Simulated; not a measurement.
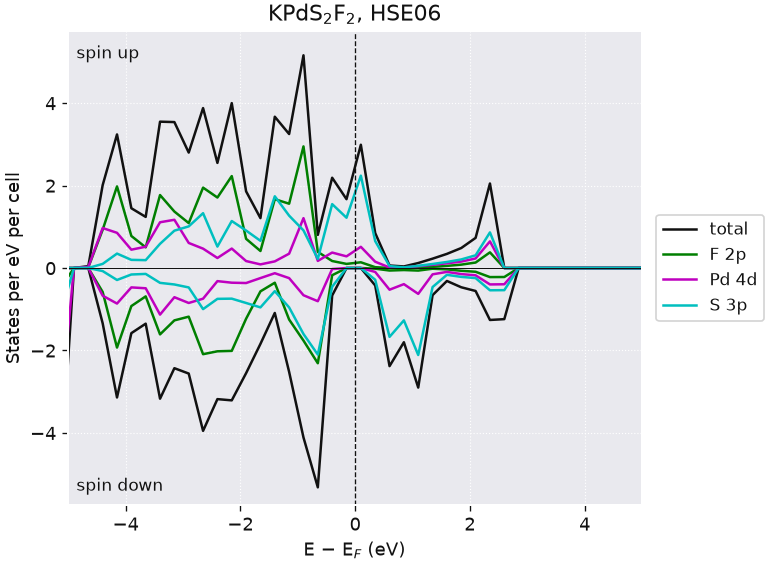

Density of states. Energies are counted from the Fermi level. The partial curves are projected on Löwdin-orthogonalised atomic shells. Spin-down states are drawn negative.

The material is KPdS2F2, space group R-3m (No. 166), 6 atoms in the cell, a structure borrowed from another compound.

Computed with an electronic-structure code: DFT with HSE06, PAW plane waves, spin-polarised, 5×5×5 k mesh, 420 eV cutoff, Gaussian smearing of 0.016 eV.

**What is the density of states at the Fermi level?**

It is a half-metal: only one spin has states at the Fermi level. The density of states at the Fermi level is about 2.3 per eV and cell (mean within 0.25 eV), or 0.39 per atom.

**Which states dominate at the Fermi level?**

By projected weight, the states within 0.3 eV of the Fermi level are S 3p (75 %) and Pd 4d (15 %).

**What do the unequal spin channels mean for the moment?**

The two spin channels differ: the cell has a net moment of 1.0 μB, with spin up in the majority.

**How spin-polarised are the states at the Fermi level?**

At the Fermi level spin up gives about 2.3 and spin down about 0.001 states per eV, a polarisation (up − down)/(up + down) of about 1.0.

This magnetic state lies 42 meV an atom above the lowest one found. The structure was built from a prototype or by substitution, so it need not be a known phase. The atoms aren't at rest in this cell (largest force 3.1 eV/Å), so the relaxed material can differ. The cell is at 13 GPa in this functional.

Cost: the run behind this (6 atoms in its input) took 2.3 min (wall time) on 2 threads (processor not recorded). The program was a development build.
